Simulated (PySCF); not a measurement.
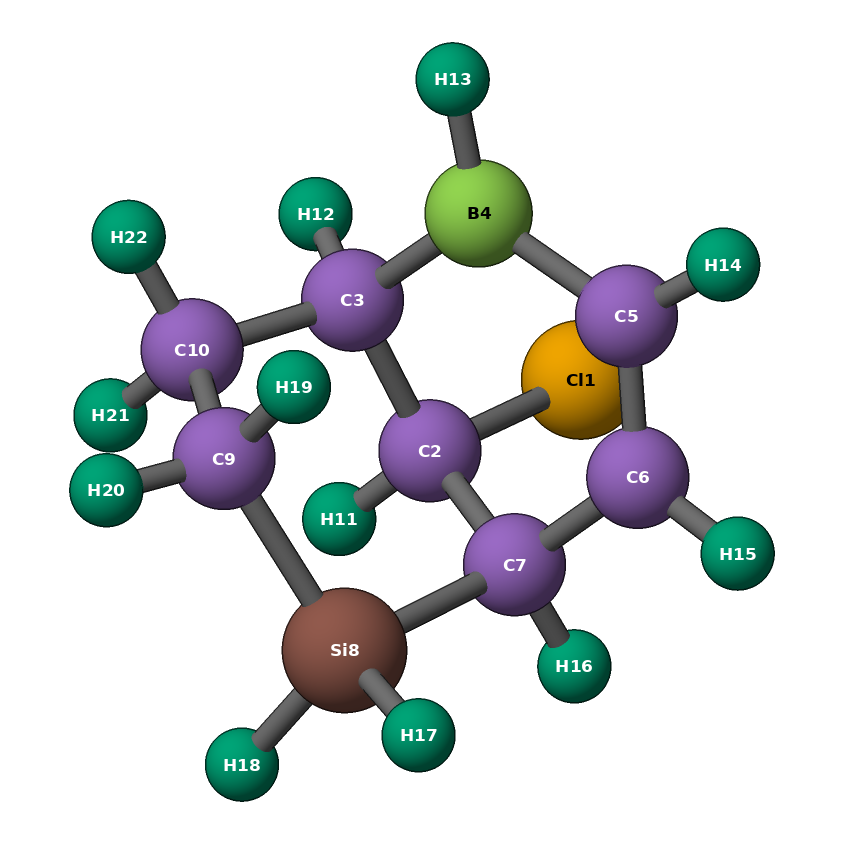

Computed geometry: GFN2-xTB optimisation. No frequency run is at hand to confirm it as a minimum. Level of theory: GIAO PBE0/pcSseg-1 NMR shielding, non-relativistic, gas phase (PySCF 2.14.0). Principal shieldings σ11 ≤ σ22 ≤ σ33, span Ω = σ33 − σ11, skew κ = 3(σiso − σ22)/Ω.

Give the shielding tensors of the B atoms.

```tsv
atom	σ11	σ22	σ33	σiso	Ω	κ
B4	−28.9	−4.5	128.4	31.7	157.2	0.69
```

Shieldings and span in ppm.

The geometry is semi-empirical. Around B, Si such bond lengths and angles can be off by a tenth of an ångström or more and by several degrees, and values that hang on the shape move with them.

Cost: the PBE0/pcSseg-1 NMR shielding run behind this (22 atoms in its input) took 84 s (wall time) on one thread of Arm Neoverse V1, with a peak memory of 1.1 GiB. The host was shared with other jobs.
